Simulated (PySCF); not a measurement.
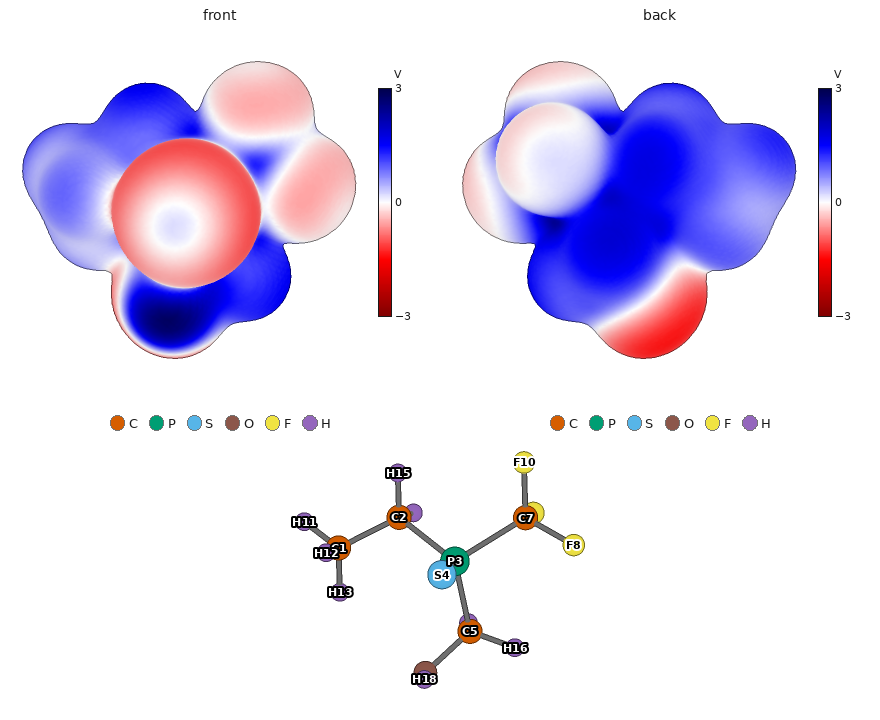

The picture shows: C4H8F3OPS. The electrostatic potential painted on the density surface at 0.004 e/bohr³, seen from the front and from behind; red is negative and blue positive. The bare structure is drawn below in the same view.

Geometry: GFN2-xTB.

All numbers below come from PBE0/pcSseg-1, SCF density, gas phase, non-relativistic in PySCF 2.14.0.

| atom | x (Å) | y (Å) | z (Å) |
| --- | --- | --- | --- |
| C | -2.0149 | -1.0055 | -0.4932 |
| C | -1.2735 | 0.2792 | -0.8425 |
| P | 0.2549 | 0.3868 | 0.1854 |
| S | 0.0701 | 0.3863 | 2.1054 |
| C | 1.4716 | -0.8853 | -0.4566 |
| O | 1.1494 | -2.1233 | 0.0923 |
| C | 1.0385 | 1.9647 | -0.5461 |
| F | 2.2441 | 2.1819 | -0.0175 |
| F | 1.2040 | 1.8681 | -1.8749 |
| F | 0.2851 | 3.0408 | -0.3207 |
| H | -2.9456 | -1.0695 | -1.0519 |
| H | -2.2478 | -1.0236 | 0.5709 |
| H | -1.4062 | -1.8777 | -0.7251 |
| H | -1.0027 | 0.3161 | -1.9007 |
| H | -1.8821 | 1.1569 | -0.5988 |
| H | 2.4881 | -0.5576 | -0.1828 |
| H | 1.4008 | -0.9789 | -1.5437 |
| H | 1.1574 | -2.0531 | 1.0592 |

**Which sites attract a positive test charge, and which a negative one?**

A positive charge is drawn to the negative regions and a negative charge to the positive ones. The most negative region (about −1.3 V, or −30 kcal/mol for a unit charge) lies over O6, the most positive (about +2.6 V, or +60 kcal/mol for a unit charge) over H18. O6 is a likely acceptor of a hydrogen bond.

**What dipole moment does the calculation give?**

Its dipole moment is 2.79 D.

The PBE0/pcSseg-1 NMR shielding run behind this (18 atoms in its input) took 56 s of wall time on one thread of Arm Neoverse V2, with a peak memory of 1.1 GiB. The host was shared, so the time is rough.
